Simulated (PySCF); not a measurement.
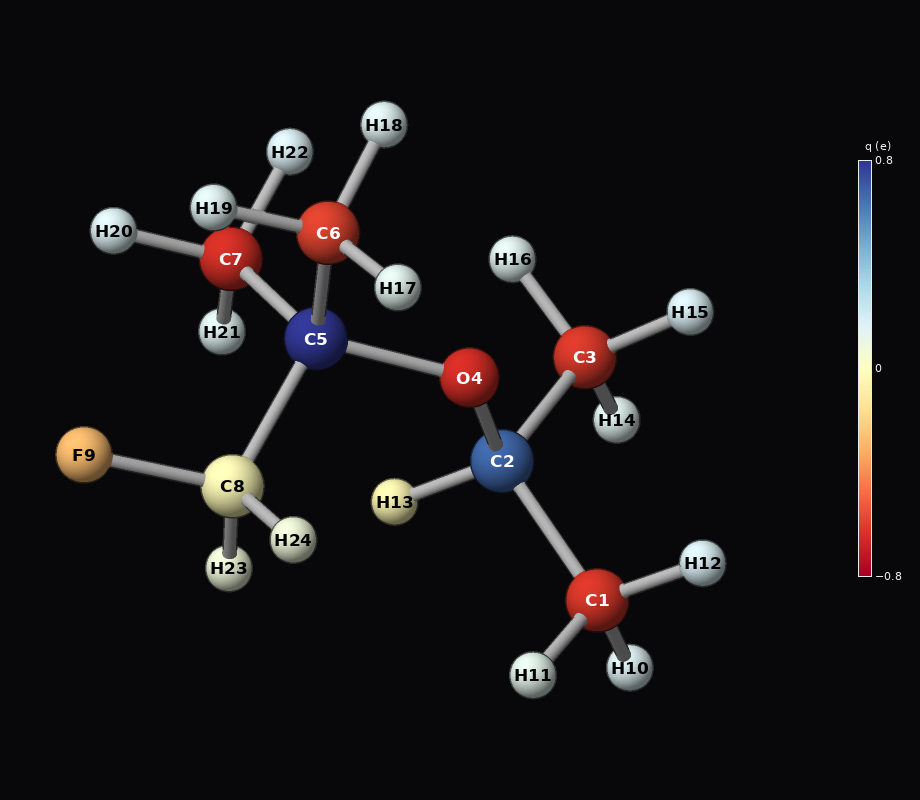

Atoms are coloured by their ESP-fitted charges. The geometry was computed by an optimisation with PBE0-D3(BJ)/def2-SVP. No frequency run is at hand to confirm it as a minimum. Level of theory: PBE0/pcSseg-1 in chloroform (IEF-PCM) (PySCF 2.14.0).

Give the ESP-fitted charges atom by atom.

```tsv
atom	value (e)
C1	−0.62
C2	0.66
C3	−0.61
O4	−0.64
C5	0.79
C6	−0.59
C7	−0.64
C8	−0.02
F9	−0.26
H10	0.15
H11	0.13
H12	0.17
H13	−0.03
H14	0.14
H15	0.16
H16	0.14
H17	0.14
H18	0.15
H19	0.15
H20	0.15
H21	0.15
H22	0.16
H23	0.08
H24	0.08
```

Run time: the PBE0/pcSseg-1 NMR shielding run behind this (24 atoms in its input) took 88 s of wall time on one thread (processor not recorded).
